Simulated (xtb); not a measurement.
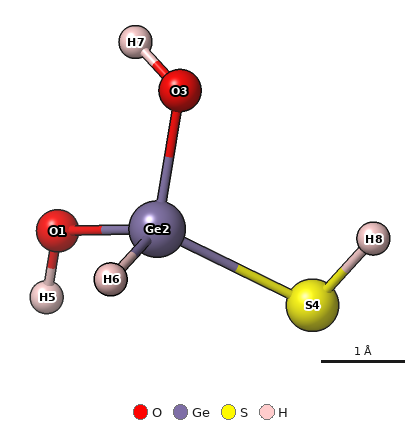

*The input geometry (ball-and-stick view, seen at a tilt; atoms are numbered from 1 in the order of the input). Sticks mark near contacts.*

**GeH$_{4}$SO$_{2}$ (charge +1): geometry relaxation (part 1 of 4)**

- system: GeH$_{4}$SO$_{2}$, charge +1, multiplicity 2
- method: GFN2-xTB (xtb 6.7.1)

The geometry was optimised with GFN2-xTB.

**The program's output**
```
* xtb version 6.7.1
   ID    Z sym.   atoms
    1    8 O      1, 3
    2   32 Ge     2
    3   16 S      4
    4    1 H      5-8

           -------------------------------------------------
          |                Calculation Setup                |
           -------------------------------------------------

          program call               : xtb mol.json --iterations 100 -I detailed.inp -o normal
          coordinate file            : mol.json
          omp threads                :                     1

           -------------------------------------------------
          |                 G F N 2 - x T B                 |
           -------------------------------------------------

      * Hamiltonian:
        H0-scaling (s, p, d)           1.850000    2.230000    2.230000
        zeta-weighting                 0.500000
      * Dispersion:
        s8                             2.700000
        a1                             0.520000
        a2                             5.000000
        s9                             5.000000
      * Repulsion:
        kExp                           1.500000    1.000000
        rExp                           1.000000
      * Coulomb:
        alpha                          2.000000
        third order                    shell-resolved
        anisotropic                    true
        a3                             3.000000
        a5                             4.000000
        cn-shift                       1.200000
        cn-exp                         4.000000
        max-rad                        5.000000

          ...................................................
          :                      SETUP                      :
          :.................................................:
          :  # basis functions                  32          :
          :  # atomic orbitals                  30          :
          :  # shells                           14          :
          :  # electrons                        25          :
          :  max. iterations                   100          :
          :  Hamiltonian                  GFN2-xTB          :
          :  restarted?                      false          :
          :  GBSA solvation                  false          :
          :  PC potential                    false          :
          :  electronic temp.          300.0000000     K    :
          :  accuracy                    1.0000000          :
          :  -> integral cutoff          0.2500000E+02      :
          :  -> integral neglect         0.1000000E-07      :
          :  -> SCF convergence          0.1000000E-05 Eh   :
          :  -> wf. convergence          0.1000000E-03 e    :
          :  Broyden damping             0.0500000          :
          :  net charge                          1          :
          :  unpaired electrons                  0          :
          ...................................................

 iter      E             dE          RMSdq      gap      omega  full diag
   1    -13.8501601 -0.138502E+02  0.921E+00    4.88       0.0  T
   2    -14.4661384 -0.615978E+00  0.693E+00    5.11       1.0  T
   3    -14.8583248 -0.392186E+00  0.616E+00    5.49       1.0  T
   4    -14.9157171 -0.573922E-01  0.573E+00    5.71       1.0  T
   5    -14.8775302  0.381869E-01  0.641E+00    5.73       1.0  T
   6    -14.9030319 -0.255018E-01  0.586E+00    5.83       1.0  T
   7    -14.8993586  0.367331E-02  0.598E+00    5.83       1.0  T
   8    -14.9404342 -0.410756E-01  0.626E+00    5.18       1.0  T
   9    -14.9435752 -0.314103E-02  0.609E+00    5.26       1.0  T
  10    -14.9572045 -0.136293E-01  0.362E+00    5.74       1.0  T
  11    -14.9596466 -0.244201E-02  0.272E+00    5.80       1.0  T
  12    -14.9627575 -0.311097E-02  0.209E+00    5.86       1.0  T
  13    -14.9578291  0.492844E-02  0.297E+00    5.97       1.0  T
  14    -14.9659173 -0.808823E-02  0.124E+00    5.97       1.0  T
  15    -14.9642540  0.166334E-02  0.189E+00    5.97       1.0  T
  16    -14.9670984 -0.284440E-02  0.343E-01    5.94       1.0  T
  17    -14.9668794  0.218980E-03  0.629E-01    5.93       1.0  T
  18    -14.9648290  0.205039E-02  0.156E+00    5.90       1.0  T
  19    -14.9657832 -0.954198E-03  0.123E+00    5.91       1.0  T
  20    -14.9671373 -0.135415E-02  0.481E-01    5.94       1.0  T
  21    -14.9671657 -0.284036E-04  0.442E-01    5.94       1.0  T
  22    -14.9672941 -0.128314E-03  0.274E-01    5.94       1.0  T
  23    -14.9673580 -0.639633E-04  0.159E-01    5.95       1.0  T
  24    -14.9673902 -0.321308E-04  0.239E-02    5.95       1.5  T
  25    -14.9673902 -0.631448E-07  0.209E-02    5.95       1.7  T
  26    -14.9673792  0.110332E-04  0.980E-02    5.95       1.0  T
  27    -14.9673897 -0.105349E-04  0.265E-02    5.95       1.3  T
  28    -14.9673897  0.578211E-08  0.265E-02    5.95       1.3  T
  29    -14.9673906 -0.871286E-06  0.386E-03    5.95       9.2  T
  30    -14.9673906 -0.348902E-08  0.324E-03    5.95      10.9  T
  31    -14.9673905  0.729257E-07  0.872E-03    5.95       4.1  T
  32    -14.9673905 -0.303771E-07  0.695E-03    5.95       5.1  T
  33    -14.9673906 -0.512916E-07  0.405E-04    5.95      87.3  T
  34    -14.9673906  0.120392E-08  0.107E-03    5.95      33.0  T
  35    -14.9673906 -0.131194E-08  0.399E-04    5.95      88.6  T

   *** convergence criteria satisfied after 35 iterations ***

         #    Occupation            Energy/Eh            Energy/eV
      -------------------------------------------------------------
         1        2.0000           -0.9634208             -26.2160
       ...           ...                  ...                  ...
         7        2.0000           -0.7179012             -19.5351
         8        2.0000           -0.7019814             -19.1019
         9        2.0000           -0.6872698             -18.7016
        10        2.0000           -0.6763640             -18.4048
        11        2.0000           -0.6689681             -18.2035
        12        1.8396           -0.6414797             -17.4556
        13        1.1604           -0.6383340             -17.3700 (HOMO)
        14                         -0.4197058             -11.4208 (LUMO)
        15                         -0.3685471             -10.0287
        16                         -0.3134819              -8.5303
        17                         -0.2962674              -8.0618
        18                         -0.2453691              -6.6768
       ...                                ...                  ...
        30                          0.7966055              21.6767
      -------------------------------------------------------------
                  HL-Gap            0.2186281 Eh            5.9492 eV
             Fermi-level           -0.5844634 Eh          -15.9041 eV

 SCC (total)                   0 d,  0 h,  0 min,  0.010 sec
 SCC setup                      ...        0 min,  0.000 sec (  0.666%)
 Dispersion                     ...        0 min,  0.000 sec (  0.278%)
 classical contributions        ...        0 min,  0.000 sec (  0.132%)
 integral evaluation            ...        0 min,  0.001 sec ( 10.293%)
 iterations                     ...        0 min,  0.007 sec ( 71.706%)
 molecular gradient             ...        0 min,  0.002 sec ( 16.036%)
 printout                       ...        0 min,  0.000 sec (  0.781%)

         :::::::::::::::::::::::::::::::::::::::::::::::::::::
         ::                     SUMMARY                     ::
         :::::::::::::::::::::::::::::::::::::::::::::::::::::
         :: total energy             -14.902754527842 Eh    ::
         :: gradient norm              0.044273373704 Eh/a0 ::
         :: HOMO-LUMO gap              5.949174583956 eV    ::
         ::.................................................::
         :: SCC energy               -14.967386774988 Eh    ::
         :: -> isotropic ES            0.120941945919 Eh    ::
         :: -> anisotropic ES          0.000788088821 Eh    ::
         :: -> anisotropic XC          0.000853748911 Eh    ::
         :: -> dispersion             -0.003839861087 Eh    ::
         :: repulsion energy           0.064632247146 Eh    ::
         :: add. restraining           0.000000000000 Eh    ::
         :: total charge               1.000000000000 e     ::
         :::::::::::::::::::::::::::::::::::::::::::::::::::::

      -----------------------------------------------------------
     |                   =====================                   |
     |                        A N C O P T                        |
     |                   =====================                   |
     |               Approximate Normal Coordinate               |
     |                Rational Function Optimizer                |
      -----------------------------------------------------------
      -----------------------------------------------------------
     |                   =====================                   |
     |                        A N C O P T                        |
     |                   =====================                   |
     |               Approximate Normal Coordinate               |
     |                Rational Function Optimizer                |
      -----------------------------------------------------------

          ...................................................
          :                      SETUP                      :
          :.................................................:
          :   optimization level            normal          :
          :   max. optcycles                   200          :
          :   ANC micro-cycles                  20          :
          :   degrees of freedom                18          :
          :.................................................:
          :   RF solver                   davidson          :
          :   write xtbopt.log                true          :
          :   linear?                        false          :
          :   energy convergence         0.5000000E-05 Eh   :
          :   grad. convergence          0.1000000E-02 Eh/α :
          :   maxmium RF displ.          0.1000000          :
          :   Hlow (freq-cutoff)         0.1000000E-01      :
          :   Hmax (freq-cutoff)         5.0000000          :
          :   S6 in model hess.         20.0000000          :
          ...................................................

generating ANC from exact Hessian ...
Using Lindh-Hessian (1995)
 Shifting diagonal of input Hessian by    8.8409454472358900E-003
 Lowest  eigenvalues of input Hessian
    0.000000    0.000000    0.000000    0.000000    0.000000    0.000000
    0.010000    0.010318    0.012774    0.014272    0.023655    0.026794
    0.033461    0.048897    0.053699    0.114066    0.173375    0.226249
 Highest eigenvalues
    0.419815    0.864262    0.898592    1.030424    1.403401    1.474123

........................................................................
.............................. CYCLE    1 ..............................
........................................................................

 iter      E             dE          RMSdq      gap      omega  full diag
   1    -14.9673906 -0.149674E+02  0.348E-04    5.95       0.0  T
   2    -14.9673906 -0.119517E-09  0.137E-04    5.95     257.4  T
   3    -14.9673906 -0.113030E-10  0.508E-05    5.95     696.3  T
     SCC iter.                  ...        0 min,  0.001 sec
     gradient                   ...        0 min,  0.002 sec
 * total energy  :   -14.9027545 Eh     change       -0.1755023E-09 Eh
   gradient norm :     0.0442727 Eh/α   predicted     0.0000000E+00 (-100.00%)
   displ. norm   :     0.2398309 α      lambda       -0.6213475E-02
   maximum displ.:     0.1000000 α      in ANC's #2, #3, #4, ...

........................................................................
.............................. CYCLE    2 ..............................
........................................................................

 iter      E             dE          RMSdq      gap      omega  full diag
   1    -14.9668823 -0.149669E+02  0.118E+00    5.82       0.0  T
   2    -14.9669432 -0.609484E-04  0.112E+00    5.82       1.0  T
   3    -14.9668373  0.105890E-03  0.345E-01    5.81       1.0  T
   4    -14.9669697 -0.132367E-03  0.312E-01    5.81       1.0  T
   5    -14.9670574 -0.877305E-04  0.226E-01    5.83       1.0  T
   6    -14.9670590 -0.154133E-05  0.124E-01    5.82       1.0  T
   7    -14.9670878 -0.288949E-04  0.965E-02    5.82       1.0  T
   8    -14.9670872  0.614533E-06  0.835E-02    5.82       1.0  T
   9    -14.9670898 -0.258762E-05  0.569E-02    5.82       1.0  T
  10    -14.9670923 -0.243427E-05  0.366E-02    5.82       1.0  T
  11    -14.9670932 -0.932854E-06  0.188E-02    5.82       1.9  T
  12    -14.9670935 -0.344358E-06  0.390E-03    5.82       9.1  T
  13    -14.9670935 -0.116750E-07  0.241E-03    5.82      14.7  T
  14    -14.9670936 -0.829141E-08  0.318E-04    5.82     111.0  T
  15    -14.9670936 -0.492903E-10  0.284E-04    5.82     124.4  T
     SCC iter.                  ...        0 min,  0.003 sec
     gradient                   ...        0 min,  0.002 sec
 * total energy  :   -14.9063294 Eh     change       -0.3574869E-02 Eh
   gradient norm :     0.0243324 Eh/α   predicted    -0.3135034E-02 ( -12.30%)
   displ. norm   :     0.2344002 α      lambda       -0.2520980E-02
   maximum displ.:     0.0995761 α      in ANC's #4, #3, #7, ...

........................................................................
.............................. CYCLE    3 ..............................
........................................................................

 iter      E             dE          RMSdq      gap      omega  full diag
   1    -14.9656665 -0.149657E+02  0.110E+00    5.82       0.0  T
   2    -14.9657522 -0.857808E-04  0.106E+00    5.81       1.0  T
   3    -14.9658280 -0.757383E-04  0.747E-01    5.80       1.0  T
   4    -14.9657420  0.859907E-04  0.270E-01    5.79       1.0  T
   5    -14.9658534 -0.111355E-03  0.202E-01    5.81       1.0  T
   6    -14.9658641 -0.107810E-04  0.105E-01    5.80       1.0  T
   7    -14.9658750 -0.109065E-04  0.386E-02    5.80       1.0  T
   8    -14.9658760 -0.985381E-06  0.330E-02    5.80       1.1  T
   9    -14.9658783 -0.228060E-05  0.176E-02    5.80       2.0  T
  10    -14.9658785 -0.240515E-06  0.726E-03    5.81       4.9  T
  11    -14.9658785  0.721144E-08  0.598E-03    5.81       5.9  T
  12    -14.9658786 -0.218124E-07  0.157E-03    5.81      22.6  T
  13    -14.9658786 -0.191212E-08  0.132E-03    5.81      26.7  T
  14    -14.9658786 -0.119053E-08  0.349E-04    5.81     101.4  T
  15    -14.9658786 -0.111127E-09  0.236E-04    5.81     149.9  T
     SCC iter.                  ...        0 min,  0.003 sec
     gradient                   ...        0 min,  0.002 sec
 * total energy  :   -14.9079791 Eh     change       -0.1649697E-02 Eh
   gradient norm :     0.0152376 Eh/α   predicted    -0.1329748E-02 ( -19.39%)
   displ. norm   :     0.1441425 α      lambda       -0.9257642E-03
   maximum displ.:     0.1000000 α      in ANC's #3, #8, #6, ...

........................................................................
.............................. CYCLE    4 ..............................
........................................................................

 iter      E             dE          RMSdq      gap      omega  full diag
   1    -14.9665402 -0.149665E+02  0.756E-01    5.86       0.0  T
   2    -14.9666464 -0.106199E-03  0.615E-01    5.85       1.0  T
   3    -14.9667702 -0.123822E-03  0.322E-01    5.84       1.0  T
   4    -14.9667493  0.209900E-04  0.159E-01    5.84       1.0  T
   5    -14.9667507 -0.147839E-05  0.773E-02    5.84       1.0  T
   6    -14.9667723 -0.215279E-04  0.948E-02    5.84       1.0  T
   7    -14.9667756 -0.337879E-05  0.259E-02    5.84       1.4  T
   8    -14.9667755  0.184175E-06  0.234E-02    5.84       1.5  T
   9    -14.9667762 -0.793304E-06  0.111E-02    5.84       3.2  T
  10    -14.9667763 -0.248438E-07  0.474E-03    5.84       7.5  T
  11    -14.9667763 -0.102073E-07  0.294E-03    5.84      12.0  T
  12    -14.9667763 -0.150296E-08  0.144E-03    5.84      24.5  T
  13    -14.9667763 -0.387896E-09  0.879E-04    5.84      40.2  T
  14    -14.9667763 -0.342256E-09  0.162E-04    5.84     218.8  T
     SCC iter.                  ...        0 min,  0.002 sec
     gradient                   ...        0 min,  0.002 sec
 * total energy  :   -14.9086084 Eh     change       -0.6293501E-03 Eh
   gradient norm :     0.0159209 Eh/α   predicted    -0.4622077E-03 ( -26.56%)
   displ. norm   :     0.1389263 α      lambda       -0.6935444E-03
   maximum displ.:     0.0939559 α      in ANC's #3, #4, #2, ...

........................................................................
.............................. CYCLE    5 ..............................
........................................................................
```

Run time: the xtb run behind this (8 atoms in its input) needed 0.12 s (wall time) on one thread of Intel Xeon 6975P-C (Granite Rapids). The command was `xtb mol.json --iterations 100 -I detailed.inp -o normal > out.txt 2> xtb.err`. The host was shared, so the time is rough.
